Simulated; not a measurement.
CH9NSSi2

```yaml
atoms:
  - { symbol: C, position_ang: [-0.3021, -0.5204, 1.3885] }
  - { symbol: N, position_ang: [-1.6161, -0.8827, -1.1939] }
  - { symbol: S, position_ang: [-1.9452, 2.0246, -0.0540] }
  - { symbol: Si, position_ang: [-0.7118, 0.2627, -0.2571] }
  - { symbol: Si, position_ang: [-2.1095, -2.5023, -0.7759] }
  - { symbol: H, position_ang: [0.2422, 0.1972, 2.0209] }
  - { symbol: H, position_ang: [0.3313, -1.4130, 1.2614] }
  - { symbol: H, position_ang: [-1.2189, -0.8114, 1.9250] }
  - { symbol: H, position_ang: [0.5418, 0.7113, -0.9400] }
  - { symbol: H, position_ang: [-0.9010, 2.8781, 0.0226] }
  - { symbol: H, position_ang: [-1.9702, -0.5416, -2.0838] }
  - { symbol: H, position_ang: [-0.9400, -3.3406, -0.3688] }
  - { symbol: H, position_ang: [-3.0932, -2.5425, 0.3517] }
  - { symbol: H, position_ang: [-2.7465, -3.0994, -1.9870] }
```

Geometry: PBE0-D3(BJ)/def2-SVP.

These are results of isolated molecule in a Gaussian basis; Kohn-Sham density functional theory, functional PBE0, not measurements.

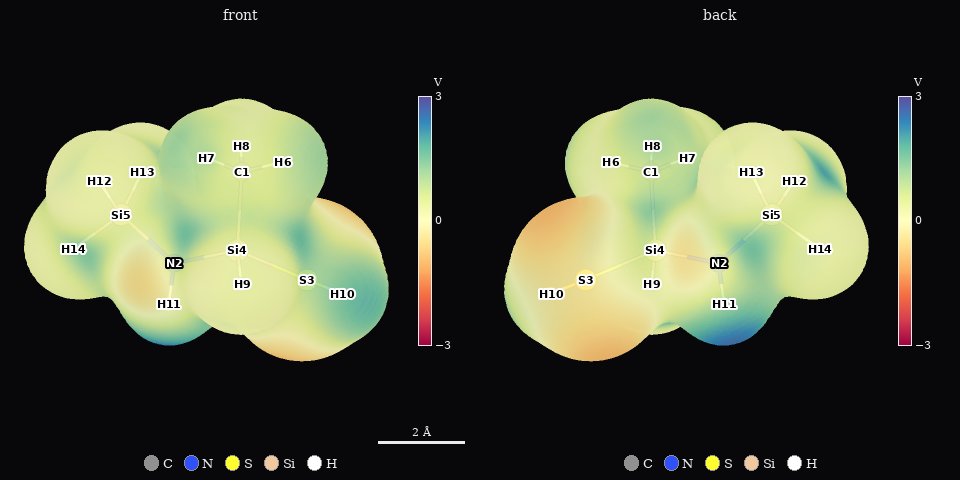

Figure 1. The molecular electrostatic potential painted on the density surface at 0.004 e/bohr³, seen from the front and from behind; red is negative and blue positive.

Question: Describe the electrostatic potential map.

Answer: The most negative region (about −1.0 V) lies over S3, the most positive (about +2.5 V) over H11.

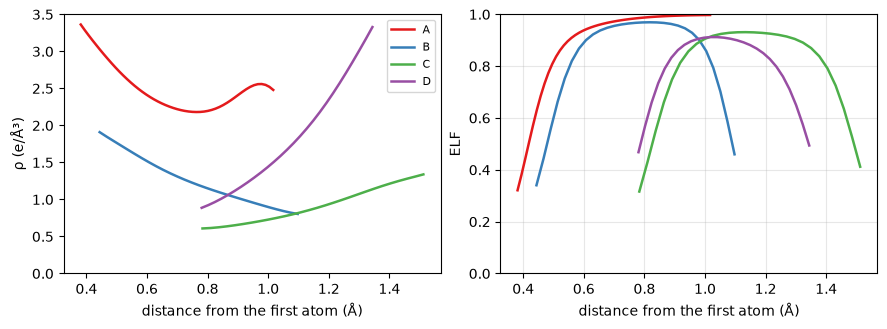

Figure 2. Electron density and electron localisation function along straight lines between neighbouring atoms. The curves leave out the atomic cores.

Question: Which curve belongs to which contact (C–Si, N–H, Si–N and Si–S)? The first atom named is at distance zero.

Answer: Curve A: N–H (1.02 Å): the density is about 2.7 e/Å³ at the midpoint; the ELF climbs to about 1 towards the hydrogen, as it does in any bond to H: a covalent bond by its length. Curve B: C–Si (1.87 Å): the density is about 0.98 e/Å³ at the midpoint; the ELF peaks at about 0.95 between the atoms (a covalent bond). Curve C: Si–S (2.16 Å): ρ is about 0.8 e/Å³ halfway; the ELF peaks at about 0.95 between the atoms (a shared electron pair). Curve D: Si–N (1.73 Å): the density is about 1.1 e/Å³ at the midpoint; the ELF peaks at about 0.90 between the atoms, as expected for a polar covalent bond.

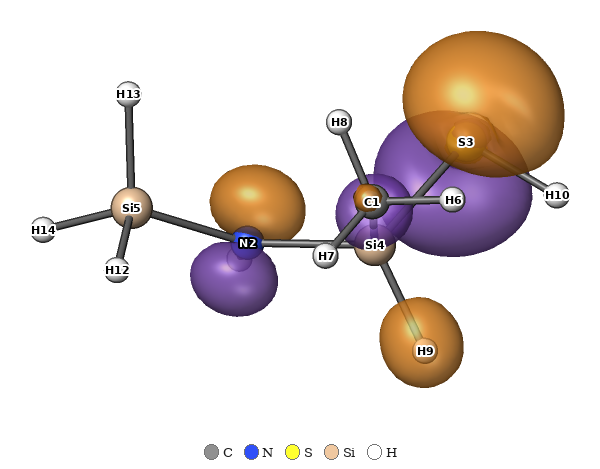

Figure 3. The HOMO at ±0.15 Å⁻³ᐟ² (orange and purple are the two phases), seen from one side.

Question: What is the character of this orbital?

Answer: It lies mainly on S3 (about 65 %) and N2 (about 10 %). Its energy is −7.24 eV.

The run behind this (14 atoms in its input) took 8.1 s (wall time) on 2 threads of AMD EPYC 7R43 (Zen 3). Launch command: `dft run input.yaml --threads 2 --pin off --max-ram 4350MiB --events-out events.jsonl --progress --plain --runs-dir runs`. The host was shared with other jobs. The program was a development build.
